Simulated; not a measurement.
**VBr3 monolayer in a perpendicular field**

Aim: how the VBr3 monolayer screens a field along its normal, and what the field does to its bands. A positive field points along +c.

Method: plane-wave DFT, PBE-D3(BJ), built-in PAW.

**1. The structure**

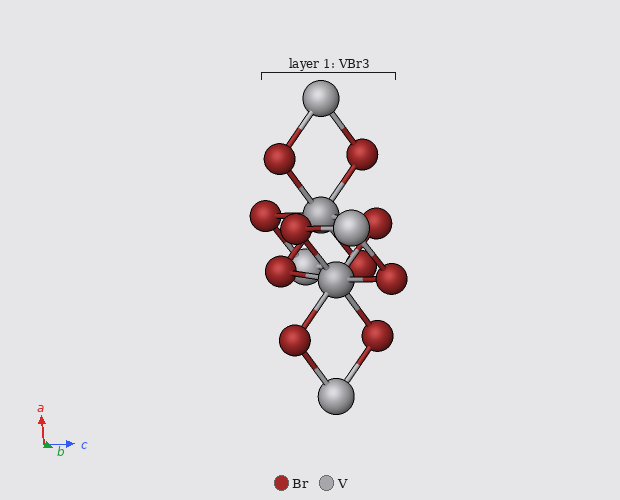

The cell as given, from the side, with the c axis across the page (bromine red, vanadium grey). Some periodic images of atoms are drawn too.

The cell holds 8 atoms: 6 Br and 2 V. Its edges and angles: a = 6.757 Å, b = 6.757 Å, c = 37.181 Å, α = 90.0°, β = 90.0°, γ = 120.0°. Vacuum lies along c.

**2. Relaxing the slab**

The starting cell is a guess, so the in-plane lattice and the atoms are relaxed first, with the slab cut off from its images along the normal.

The input, input.yaml:

```yaml
crystal:
  lattice:
    - [6.75725, 0.0, 0.0]
    - [-3.378625, 5.8519501597, 0.0]
    - [0.0, 0.0, 37.1813060013]
  atoms:
    - { symbol: Br, position: [0.64, 0.0, 0.4585637739] }
    - { symbol: Br, position: [0.0, 0.64, 0.4585637739] }
    - { symbol: Br, position: [0.36, 0.36, 0.4585637739] }
    - { symbol: V, position: [0.3333333333, 0.6666666667, 0.5], spin: 1.0 }
    - { symbol: V, position: [0.6666666667, 0.3333333333, 0.5], spin: 1.0 }
    - { symbol: Br, position: [0.36, 0.0, 0.5414362261] }
    - { symbol: Br, position: [0.0, 0.36, 0.5414362261] }
    - { symbol: Br, position: [0.64, 0.64, 0.5414362261] }
  periodic: [true, true, false]
magnetization:
  spin_polarized: true
kpoints:
  mp_grid: { grid: [6, 6, 1] }
hamiltonian:
  xc: pbe
  dispersion: d3bj
scf:
  occupations: { method: fermi_dirac, width: 0.05 }
  convergence: { dr2_threshold: 1.0e-09 }
relax:
  f_tol: 0.004
  max_steps: 90
  cell: {}
output:
  write_potential: true
  write_density: true
  volumetric_format: npy
```

On the command line:

```console
$ dft run input.yaml --threads 4 --pin off --max-ram 12288MiB --backend cpu --events-out ev --progress --plain --runs-dir out
```

Numbers of over 12 decimals in the logs are rounded to 6 here.

What it wrote:

```text
Warning: relax.cell: scf.convergence.dr2_threshold = 1e-9 eV is looser than the 4.67506632932e-10 eV advised for a relaxation that steers and ends on the stress (1e-10 eV for each atom of the cell: 8, times the square of relax.cell.stress_2d_tol = 0.05 N/m over 13.1 Å (the atoms' height at the walk's start and 5 Å past either face), 3.822e-2 GPa, over a crystal's default 0.05). What an SCF threshold leaves in a stress goes as its square root, and in the free energy as the threshold itself, and one threshold admits the most on a small cell: [figures from the program's tests cut] Set scf.convergence.dr2_threshold to 4.67506632932e-10 eV or tighter. [rest of the remark cut]
Engine: dft, aarch64-unknown-linux-gnu
Pseudopotentials: kind: paw
Pseudopotential: Br, paw, valence charge 7, recommended cutoff 420 eV (normal), Br.paw
Pseudopotential: V, paw, valence charge 13, recommended cutoff 420 eV (normal), V.paw
Functional definition: PBE
  parameter kappa = 0.804
  parameter beta = 0.066725
  exchange = pbe_x(kappa = kappa, mu = beta*pi^2/3)
  correlation = pbe_c(beta = beta)
Crystal: 8 atoms, lattice volume = 1470.264 Å³
Basis set: ecut = 420 eV, 28769 PW (Γ), exchange–correlation on 96×96×500 points (8 copies of the dense FFT grid, shifted against one another)
Bands: 43, of which v1, the nominal top of the filled ones, is band 34 counted from 1 (33 counted from 0)
Symmetry: 12 space group operations
Space group: P-31m (ITA 162), of the structure as read, at distance tolerance 1.1e-4 Å
Magnetic group: BNS 162.73 (UNI 1303), of the structure as read, at distance tolerance 1.1e-4 Å
k-points: 7 of 36
Non-local potential: Br, projectors of the file, l = 0: 2, l = 1: 2, l = 2: 2
Non-local potential: V, projectors of the file, l = 0: 3, l = 1: 2, l = 2: 3, l = 3: 1
PAW form: soft (Blöchl's): semilocal exchange-correlation on the pseudo side does not see the compensation charge
PAW one-centre angular grid: Br, 110 points (default); XC on 64 Gauss nodes
PAW one-centre angular grid: V, 590 points (default); XC on 64 Gauss nodes
Initial density: superposition of atomic densities (neutral atoms: chi_scale 0, normalization atom)
Starting moments: Σ|m| = 2 μB on 2 of 8 sites
Initial wavefunctions: pseudopotential atomic-orbital guess
Functional: x = pbe(κ = 0.804, μ = 0.219515), c = pbe(β = 0.066725)
iter 1 solved again at ethr=2.91e-3 eV; its pass at ethr=3.10e-3 eV (dr2=1.98e0 eV) is discarded
SCF iter   1: F=—  HF=-22531.360960 eV  |F-HF|=—  |Δ(HF+E_count)|=         —  Δρ=9.77e-3 (↑6.53e-3 ↓9.77e-3)  dr2=1.97e0  dr2_m=5.32e-1  M=3.270 μB ∫|m|=3.276 μB  β_m=0.30  ethr=2.91e-3  ⟨swp⟩=1.0  Hψ=4013  notcnv=0
Mixer restart at iter 1: flushing history
preconditioner: auto → LDOS  [metal: Δε(μ)=0.021 eV  Ē_g=4.574 eV  σ=0.050 eV  W_gap=0.10  n_scr=108 (ndim 8)  ℏωp=6.1 eV  f_vac=0.803  D(μ)=18.20/eV (n_scr^D=94)]
spin=Collinear: LDOS preconditioning applied to the charge; magnetization (m = ρ↑ − ρ↓) channel mixes plain (no charge-response kernel on spin).
SCF iter   2: F=—  HF=-22531.310225 eV  |F-HF|=—  |Δ(HF+E_count)|=   5.07e-2  Δρ=9.96e-3 (↑6.27e-3 ↓9.96e-3)  dr2=1.11e0  dr2_m=7.24e-1  M=3.904 μB ∫|m|=3.913 μB  β_m=0.58  ethr=2.90e-3  ⟨swp⟩=1.8  Hψ=641  notcnv=0
SCF iter   3: F=—  HF=-22531.928477 eV  |F-HF|=—  |Δ(HF+E_count)|=   6.18e-1  Δρ=3.05e-3 (↑2.28e-3 ↓3.05e-3)  dr2=8.22e-2  dr2_m=8.39e-2  M=4.000 μB ∫|m|=4.325 μB  β_m=0.72  ethr=1.63e-3  ⟨swp⟩=3.1  Hψ=1132  notcnv=0
SCF iter   4: F=—  HF=-22532.051610 eV  |F-HF|=—  |Δ(HF+E_count)|=         —  Δρ=2.19e-3 (↑1.87e-3 ↓2.19e-3)  dr2=1.04e-2  dr2_m=5.33e-2  M=4.000 μB ∫|m|=4.802 μB  β_m=0.72  ethr=1.21e-4  ⟨swp⟩=3.5  Hψ=1460  notcnv=0  defer=2
SCF iter   5: F=—  HF=-22532.051751 eV  |F-HF|=—  |Δ(HF+E_count)|=   1.41e-4  Δρ=8.50e-4 (↑8.50e-4 ↓7.10e-4)  dr2=6.40e-4  dr2_m=7.83e-3  M=4.000 μB ∫|m|=4.936 μB  β_m=0.86  ethr=1.53e-5  ⟨swp⟩=2.3  Hψ=1134  notcnv=0  defer=2
SCF iter   6: F=—  HF=-22532.052858 eV  |F-HF|=—  |Δ(HF+E_count)|=         —  Δρ=3.50e-4 (↑3.50e-4 ↓3.07e-4)  dr2=5.02e-4  dr2_m=1.31e-3  M=4.000 μB ∫|m|=4.983 μB  β_m=0.86  ethr=9.41e-7  ⟨swp⟩=2.9  Hψ=1390  notcnv=0  defer=3
SCF iter   7: F=—  HF=-22532.053063 eV  |F-HF|=—  |Δ(HF+E_count)|=   2.05e-4  Δρ=1.48e-4 (↑1.48e-4 ↓4.99e-5)  dr2=7.75e-5  dr2_m=1.18e-4  M=4.000 μB ∫|m|=4.996 μB  β_m=0.93  ethr=7.38e-7  ⟨swp⟩=2.4  Hψ=1129  notcnv=0  defer=4
SCF iter   8: F=—  HF=-22532.053240 eV  |F-HF|=—  |Δ(HF+E_count)|=   1.78e-4  Δρ=6.76e-5 (↑6.76e-5 ↓3.94e-5)  dr2=8.46e-5  dr2_m=2.37e-5  M=4.000 μB ∫|m|=4.993 μB  β_m=0.94  ethr=1.14e-7  ⟨swp⟩=2.9  Hψ=1291  notcnv=0  defer=4
SCF iter   9: F=—  HF=-22532.053277 eV  |F-HF|=—  |Δ(HF+E_count)|=   3.61e-5  Δρ=2.24e-5 (↑1.99e-5 ↓2.24e-5)  dr2=5.80e-6  dr2_m=4.53e-6  M=4.000 μB ∫|m|=4.994 μB  β_m=0.93  ethr=1.14e-7  ⟨swp⟩=2.5  Hψ=1153  notcnv=0  defer=4
SCF iter  10: F=—  HF=-22532.053280 eV  |F-HF|=—  |Δ(HF+E_count)|=   3.26e-6  Δρ=9.36e-6 (↑6.97e-6 ↓9.36e-6)  dr2=5.37e-7  dr2_m=8.15e-7  M=4.000 μB ∫|m|=4.994 μB  β_m=0.90  ethr=8.52e-9  ⟨swp⟩=2.5  Hψ=1164  notcnv=0  defer=4
SCF iter  11: F=—  HF=-22532.053280 eV  |F-HF|=—  |Δ(HF+E_count)|=   6.64e-8  Δρ=1.66e-6 (↑1.66e-6 ↓1.18e-6)  dr2=5.78e-8  dr2_m=1.79e-8  M=4.000 μB ∫|m|=4.994 μB  β_m=0.95  ethr=7.90e-10  ⟨swp⟩=2.9  Hψ=1271  notcnv=0  defer=4
SCF iter  12: F=—  HF=-22532.053280 eV  |F-HF|=—  |Δ(HF+E_count)|=   5.77e-8  Δρ=5.57e-7 (↑5.57e-7 ↓3.33e-7)  dr2=1.99e-9  dr2_m=2.28e-9  M=4.000 μB ∫|m|=4.994 μB  β_m=0.97  ethr=8.49e-11  ⟨swp⟩=2.8  Hψ=1246  notcnv=0  defer=4
SCF iter  13: F=—  HF=-22532.053280 eV  |F-HF|=—  |Δ(HF+E_count)|=   4.45e-8  Δρ=1.15e-7 (↑1.15e-7 ↓3.15e-8)  dr2=1.31e-10  dr2_m=4.10e-11  M=4.000 μB ∫|m|=4.994 μB  β_m=0.93  ethr=2.93e-12  ⟨swp⟩=2.9  Hψ=1240  notcnv=0  defer=4
SCF iter  14: F=-22532.053280 eV  HF=-22532.053280 eV  |F-HF|=9.09e-10  |Δ(HF+E_count)|=  4.69e-10  Δρ=2.55e-8 (↑2.55e-8 ↓9.36e-9)  dr2=3.24e-12  dr2_m=2.53e-12  M=4.000 μB ∫|m|=4.994 μB  ethr=1.00e-12  ⟨swp⟩=6.6  Hψ=3716  notcnv=0
SCF 1 converged in 14 iterations: F = -22532.053280 eV  dr2 = 3.24e-12
  greatest PAW one-centre occupation: 0.999 electrons in one spin orbital (limit 2), on the V atom at site 4 (counted from 0), in its partial waves of l = 0
relax step   1: F+E_penalty+E_count = -22532.05327995 eV  Δ(F+E_penalty+E_count) = +0.000e0 eV  max|allowed force component| = 8.416e-1 eV/Å  Δτ_max = 0.0000 Å  P = -3.412 N/m  Ω = 1470.264 Å³  fix = [c, alpha, beta]  reactions: c +0.000 N/m  (14 SCF iters, accepted)
Crystal: 8 atoms, lattice volume = 1433.051 Å³
[...]
relax step   7: F+E_penalty+E_count = -22532.73984060 eV  Δ(F+E_penalty+E_count) = -8.183e-5 eV  max|allowed force component| = 1.002e-3 eV/Å  Δτ_max = 0.0025 Å  P = +0.008 N/m  Ω = 1296.634 Å³  energy of the carried Pulay correction = +2.847e-3 eV  fix = [c, alpha, beta]  reactions: c +0.000 N/m  (8 SCF iters, accepted)
Basis set: ecut = 420 eV, 25421 PW (Γ), exchange–correlation on 90×90×500 points (8 copies of the dense FFT grid, shifted against one another)
Initial wavefunctions: pseudopotential atomic-orbital guess (no wavefunctions were taken with the density)
iter 1 solved again at ethr=3.25e-7 eV; its pass at ethr=3.10e-3 eV (dr2=2.21e-4 eV) is discarded
SCF iter   1: F=—  HF=-22532.736578 eV  |F-HF|=—  |Δ(HF+E_count)|=         —  Δρ=2.74e-5 (↑2.65e-5 ↓2.74e-5)  dr2=1.83e-5  dr2_m=9.12e-7  M=4.000 μB ∫|m|=4.561 μB  β_m=0.65  ethr=3.25e-7  ⟨swp⟩=6.1  Hψ=6156  notcnv=0  defer=1
preconditioner: auto → LDOS  [metal: Δε(μ)=0.010 eV  Ē_g=7.866 eV  σ=0.050 eV  W_gap=0.05  n_scr=96 (ndim 8)  ℏωp=7.4 eV  f_vac=0.809  D(μ)=10.08/eV (n_scr^D=32)]
spin=Collinear: LDOS preconditioning applied to the charge; magnetization (m = ρ↑ − ρ↓) channel mixes plain (no charge-response kernel on spin).
SCF iter   2: F=—  HF=-22532.736344 eV  |F-HF|=—  |Δ(HF+E_count)|=   2.34e-4  Δρ=1.96e-5 (↑1.96e-5 ↓1.30e-5)  dr2=1.10e-5  dr2_m=3.21e-7  M=4.000 μB ∫|m|=4.561 μB  β_m=0.51  ethr=2.69e-8  ⟨swp⟩=2.3  Hψ=1112  notcnv=0  defer=1
SCF iter   3: F=—  HF=-22532.736342 eV  |F-HF|=—  |Δ(HF+E_count)|=   2.32e-6  Δρ=6.93e-6 (↑6.21e-6 ↓6.93e-6)  dr2=1.98e-6  dr2_m=2.91e-8  M=4.000 μB ∫|m|=4.561 μB  β_m=0.63  ethr=1.61e-8  ⟨swp⟩=2.1  Hψ=788  notcnv=0  defer=1
SCF iter   4: F=—  HF=-22532.736344 eV  |F-HF|=—  |Δ(HF+E_count)|=   2.22e-6  Δρ=2.42e-6 (↑2.42e-6 ↓2.05e-6)  dr2=2.86e-8  dr2_m=4.39e-8  M=4.000 μB ∫|m|=4.561 μB  β_m=0.77  ethr=2.91e-9  ⟨swp⟩=2.5  Hψ=1017  notcnv=0  defer=1
SCF iter   5: F=—  HF=-22532.736345 eV  |F-HF|=—  |Δ(HF+E_count)|=   8.66e-7  Δρ=8.03e-7 (↑8.03e-7 ↓3.84e-7)  dr2=1.95e-8  dr2_m=1.78e-9  M=4.000 μB ∫|m|=4.561 μB  β_m=0.71  ethr=4.21e-11  ⟨swp⟩=3.1  Hψ=1439  notcnv=0  defer=1
SCF iter   6: F=—  HF=-22532.736345 eV  |F-HF|=—  |Δ(HF+E_count)|=   1.54e-9  Δρ=2.13e-7 (↑2.13e-7 ↓1.11e-7)  dr2=1.06e-9  dr2_m=8.87e-11  M=4.000 μB ∫|m|=4.561 μB  β_m=0.65  ethr=2.87e-11  ⟨swp⟩=2.3  Hψ=1031  notcnv=0  defer=1
SCF iter   7: F=-22532.736345 eV  HF=-22532.736345 eV  |F-HF|=2.97e-9  |Δ(HF+E_count)|=   1.76e-8  Δρ=5.14e-8 (↑5.14e-8 ↓3.42e-8)  dr2=7.27e-11  dr2_m=1.04e-11  M=4.000 μB ∫|m|=4.561 μB  ethr=1.47e-12  ⟨swp⟩=20.9  Hψ=4645  notcnv=0
SCF 8 converged in 7 iterations: F = -22532.736345 eV  dr2 = 7.27e-11
relax step   8: F+E_penalty+E_count = -22532.73634462 eV  Δ(F+E_penalty+E_count) = +3.496e-3 eV  max|allowed force component| = 1.300e-3 eV/Å  Δτ_max = 0.0000 Å  P = +0.012 N/m  Ω = 1296.634 Å³  fix = [c, alpha, beta]  reactions: c +0.000 N/m  stress off target by 1.20e-2 N/m on what of the cell is left free  SCF on the basis re-selected at this cell (its energy is not comparable with the rows above)  (7 SCF iters)
basis re-selected at this cell: Δ(F+E_penalty+E_count) = +3.496e-3 eV, ΔP = +0.004 N/m vs the last step (what re-selecting the basis moved, of the pressure what is left beyond the Pulay correction that the steps carried, after the strain that the cell walked since its last selection, with what the two solves' SCF thresholds leave and, on support functions, any second-order correction that the steps lacked; it is no measure of the basis error at this ecutwfc). The dense FFT grid was sized anew with the basis: this SCF ran on 45×45×250 points, the steps before it on 48×48×250, so part of this shift can come from that change (see relax.cell in the input reference). [rest of the remark cut]
WARN: The output density's exchange-correlation potential varies sharply where the density is thin. Do not read a vacuum level from v_tot or v_xc, or from such a field of the output density. On a cell that repeats whose density bears no net charge and no dipole along the vacuum's axis use v_es (v_loc + v_h of the components); under efield.dipole_correction with no amplitude use v_es + v_field, which holds any externa [...]
SCF converged after 7 iterations
Magnetization: 4.0000 μB (36.0000 up, 32.0000 down)
Absolute magnetization: 4.5601 μB (∫|ρ↑−ρ↓|, with the PAW one-centre terms)
Spin contamination: 0.0925 ħ² per cell (⟨S²⟩ above its minimum at these occupations)
Per-site moments (μB) at R_I (Å): [(-0.033762, 1.042954), (-0.033762, 1.042954), (-0.033762, 1.042954), (1.809784, 1.042954), (1.809784, 1.042954), (-0.033762, 1.042954), (-0.033762, 1.042954), (-0.033762, 1.042954)]
Free energy (F): -22532.736345 eV
Harris-Foulkes:  -22532.736345 eV  (|F-HF|=2.97e-9)
Internal energy: -22532.655556 eV  (E = F + TS)
E sigma→0 (E₀):  -22532.695950 eV
Entropy (-TS):   -0.080789 eV (-10.099 meV/atom)
Fermi energy:    -5.559117 eV
--- Per-component energies (eV) ---
  E_band       = -1387.006785
  E_kinetic    = 1465.550991
  E_local      = -98741.839506  (includes V_loc(G=0)·N_el)
  E_nonlocal   = 336.051414
  E_hartree    = 48483.526178
  E_xc         = -1843.021321
  E_vxc        = -945.662400  (∫ρ·V_xc dr)
  E_paw        = -15708.198071  (= ΣΔE_a)
  E_vpaw       = -468.161182  (= ΣTr[D̂ρ^β])
  E_aug_tail   = 0.000525  (compensation charges beyond the density's cutoff)
  E_ewald      = 43476.922077
  E_disp       = -1.647843  (pairwise vdW)
  E_smearing   = -0.080789  (= −TS)
  E_closure    = -0.000000  (closes the sum)
  Σ components = -22532.736345   (vs F -22532.736345, Δ=0.00e0)
--- Forces (eV/Å), atoms counted from 1 ---
  atom   1  Br     0.00129955     0.00000000     0.00025151
  atom   2  Br    -0.00064977     0.00112544     0.00025151
  atom   3  Br    -0.00064977    -0.00112544     0.00025151
  atom   4  V      0.00000000     0.00000000     0.00000000
  atom   5  V     -0.00000000    -0.00000000    -0.00000000
  atom   6  Br    -0.00129955    -0.00000000    -0.00025151
  atom   7  Br     0.00064977    -0.00112544    -0.00025151
  atom   8  Br     0.00064977     0.00112544    -0.00025151
  max |Σ_I F_I| component: 2.82e-18 eV/Å
--- 2D stress c σ (N/m, compression-positive) ---
        0.011980      -0.000000      -0.000000
       -0.000000       0.011980      -0.000000
       -0.000000      -0.000000       0.000000
  P = ½ c Tr σ = 0.0120 N/m
--- Band table (eV; the first three rows and the last of 14) ---
  k-point 0 ↑: bands = [... 30 lower, -6.8964, -6.8964, -5.9194, -5.8169, -5.8169, -5.7319, -5.5216, -5.5216, ... 5 higher]
  k-point 1 ↑: bands = [... 30 lower, -7.3225, -7.0127, -5.9464, -5.7759, -5.7502, -5.6233, -5.5448, -5.5109, ... 5 higher]
  k-point 2 ↑: bands = [... 30 lower, -7.3085, -7.1030, -6.0255, -5.8292, -5.7233, -5.5602, -5.4815, -5.4685, ... 5 higher]
  k-point 6 ↓: bands = [... 30 lower, -7.2869, -7.2869, -4.1224, -4.1224, -3.9340, -3.7168, -3.4831, -3.4831, ... 5 higher]
  the weakly bound empty levels are not read free of the cell's end (no_gap_told)
--- Relaxed structure (7 steps of the walk, 7 accepted, 1 SCFs on fresh bases) ---
  F+E_penalty+E_count = -22532.73634462 eV   max|allowed force component| = 1.300e-3 eV/Å   (the final SCF, on the basis selected at the relaxed cell)
  cell:  # Å, volume = 1296.6339 Å³
    - [6.345722, 0.0, 0]
    - [-3.172861, 5.495556, 0]
    - [0, 0, 37.1813060013]
  atoms:
    - { symbol: Br, position: [0.649068, -7.410877693045895e-19, 0.460636] }
    - { symbol: Br, position: [-2.220446049250313e-16, 0.649068, 0.460636] }
    - { symbol: Br, position: [0.350932, 0.350932, 0.460636] }
    - { symbol: V, position: [0.333333, 0.666667, 0.5] }
    - { symbol: V, position: [0.666667, 0.333333, 0.5] }
    - { symbol: Br, position: [0.350932, -7.410877693045895e-19, 0.539364] }
    - { symbol: Br, position: [2.7755575615628914e-17, 0.350932, 0.539364] }
    - { symbol: Br, position: [0.649068, 0.649068, 0.539364] }
```

The job ended after 2.2 min (4 threads of Arm Neoverse V2, shared host; peak memory 2.5 GiB).

Step by step:

```
step  energy less that of the first step (eV)  largest force component (eV/Å)  volume (Å³)
   1                                   0.0000                          0.8416      1470.26
   2                                  -0.4584                          0.5396      1433.05
   3                                  -0.6237                          0.0769      1394.62
   4                                  -0.6523                          0.0372      1363.41
   5                                  -0.6761                          0.0666      1321.70
   6                                  -0.6865                          0.0076      1298.82
   7                                  -0.6866                          0.0010      1296.63
  8*                                  -0.6831                          0.0013      1296.63
```

Relaxation steps marked * repeat the geometry before them on a plane-wave basis chosen anew for their cell, so energy and pressure can jump there.

The run keeps the 12 symmetry operations that it works with, so distortions that break them were not tested.

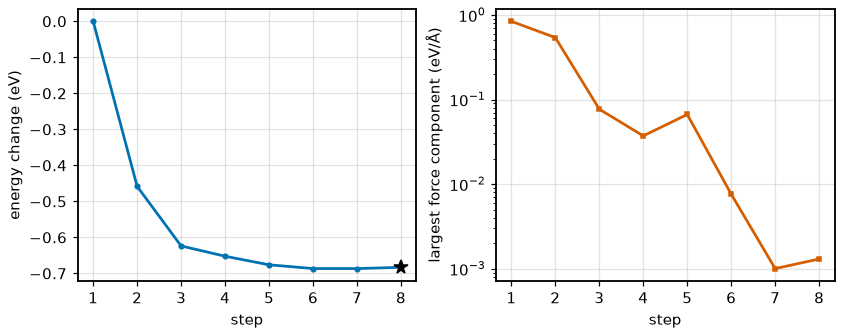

Energy and largest force along the relaxation. Stars mark steps on a basis chosen anew.

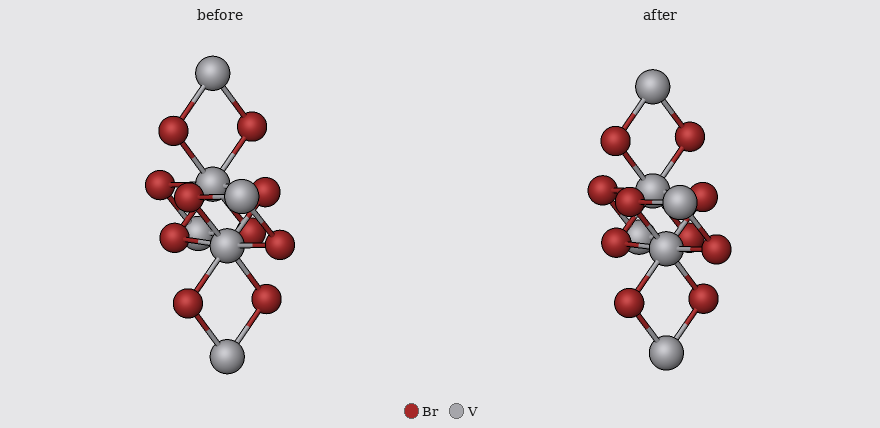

Before and after, at one scale.

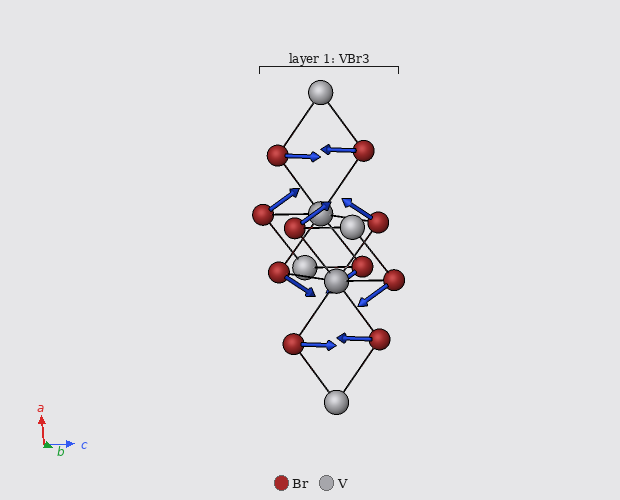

Displacements in the relaxation, exaggerated, measured against the changing cell; the longest in the cell stands for 0.10 Å. Some periodic images of atoms are drawn too.

```
cell as run  before  after  change
      a (Å)   6.757  6.346  -6.1 %
      b (Å)   6.757  6.346  -6.1 %
```

The atoms that moved most (Å, along periodic axes as changes of fractional coordinates times the final cell, across vacuum about the mean position):

```
atom      dx      dy      dz  length
 Br1   0.058   0.000   0.077   0.096
 Br3  -0.029  -0.050   0.077   0.096
 Br2  -0.029   0.050   0.077   0.096
 Br7   0.029  -0.050  -0.077   0.096
 Br6  -0.058   0.000  -0.077   0.096
 Br8   0.029   0.050  -0.077   0.096
```

Numbers from this step:

```
energy at zero smearing : -22532.6960 eV
total moment            : 4.000 μB
site moments            : -0.03376, -0.03376, -0.03376, 1.810, 1.810, -0.03376, -0.03376, -0.03376 μB
```

Site moment by atom:

```
atom  site moment (μB)
 Br1             -0.03
 Br2             -0.03
 Br3             -0.03
  V4              1.81
  V5              1.81
 Br6             -0.03
 Br7             -0.03
 Br8             -0.03
```

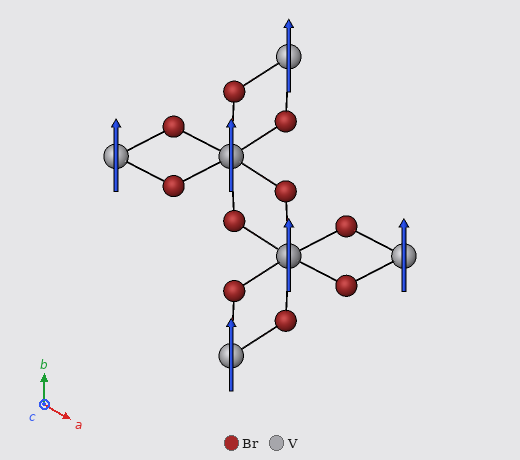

Site moment as arrows, the longest 1.81 μB. Up and down stand for the sign. Arrows give size and sign along the axis of quantisation, drawn up and down the page. Some periodic images of atoms are drawn too.

The lattice constant a goes from 6.757 to 6.346 Å.

(Continued in part 2 of 3.)

[Logs are printed without paths, hosts, clocks, repeated set-up lines and the standing remarks that a program may print on its own settings, such as how far it seeks lower states.]

[Hosts, paths, dates, database ids (printed as entryN), source tags and the programs' standing remarks are cut or masked in the printed files.]

[Maps of the electrostatic potential energy from the program leave out the sawtooth potential of an applied field or a dipole correction, so their vacuum need not be flat; planar profiles and work functions include it.]
